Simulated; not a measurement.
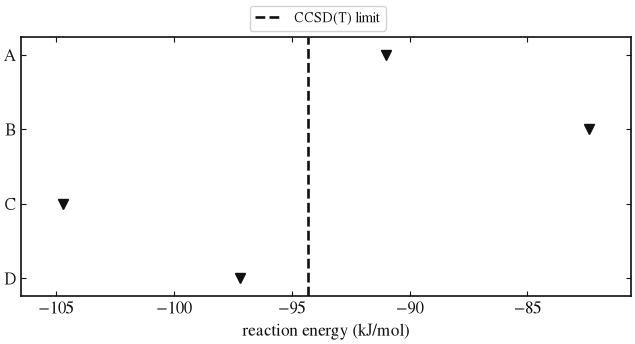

Electronic reaction energy of C₂H₆O₂Sn (C[O][Sn][O]C) [singlet] + HBr (Br) → CH₃BrOSn (C[O][Sn][Br]) [singlet] + CH₄O (CO) (SMILES in brackets) at several levels (functionals in def2-TZVPP unless a basis is named), isolated molecules at PBE0-D4 triple-zeta geometries, minima by their frequencies, no zero-point or thermal terms. The line is frozen-core CCSD(T) at the basis limit (MP2 extrapolated from triple and quadruple zeta, plus CCSD(T) less MP2 in a smaller set). RPA holds a correlation term that converges slowly with the basis, so part of the distance to the limit is basis error. The distance of CCSD/def2-TZVPP to the limit includes basis error. Core potentials past Kr. The limit lies 5.8 kJ/mol from CCSD(T)/def2-TZVPP, so the line itself is uncertain by a part of that.

The letters stand for CCSD/def2-TZVPP, HSE06, MP2/def2-limit and RPA. Which is which?

A: CCSD/def2-TZVPP (−91.0 kJ/mol); B: RPA (−82.4 kJ/mol); C: HSE06 (−104.7 kJ/mol); D: MP2/def2-limit (−97.2 kJ/mol).

Note: no scalar relativity up to krypton; outer-core shells are correlated without core-valence functions, which makes the correlated values less sure; spin-orbit coupling is left out, and with Sn it can shift these values; one conformer of each flexible molecule.
